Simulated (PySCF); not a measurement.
```xyz
15
charge -1, multiplicity 1
C     1.0149   -1.3118    1.6246
C     0.8406   -1.3032    0.3680
C     1.0095   -0.0085   -0.3085
C    -0.3526    0.6037   -0.4425
C    -0.6044    1.6038   -1.4146
N    -1.7477    2.2339   -1.0240
N    -2.3059    1.5643    0.0275
C    -1.4155    0.6164    0.4385
H     0.9777   -2.2858    2.2673
H     1.3391   -0.4649    2.1877
H     0.5780   -2.1298   -0.2496
H     1.5570    0.0009   -1.3654
H     1.4292    0.7248    0.3016
H     0.0550    1.8812   -2.1749
H    -1.6451    0.0728    1.3602
```

Geometry: a frame of a GFN2-xTB molecular-dynamics simulation, not a minimum.

What structure does this define?

The species is C₆H₇N₂⁻. As SMILES it reads `C=CCc1cn[n-]c1`. Independent rings (smallest set): 1 of 5 members, 1 of them aromatic. Among its groups: alkene. Coordination: 5 C trigonal planar; 1 C tetrahedral; 2 N bent.

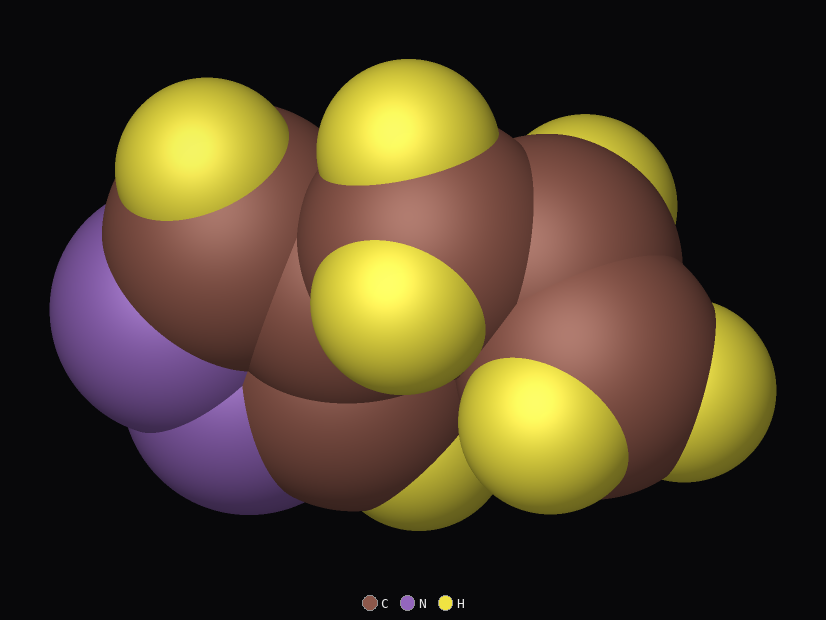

Timing: the PBE0/pcSseg-1 NMR shielding run behind this (15 atoms in its input) took 67 s on one thread (processor not recorded).
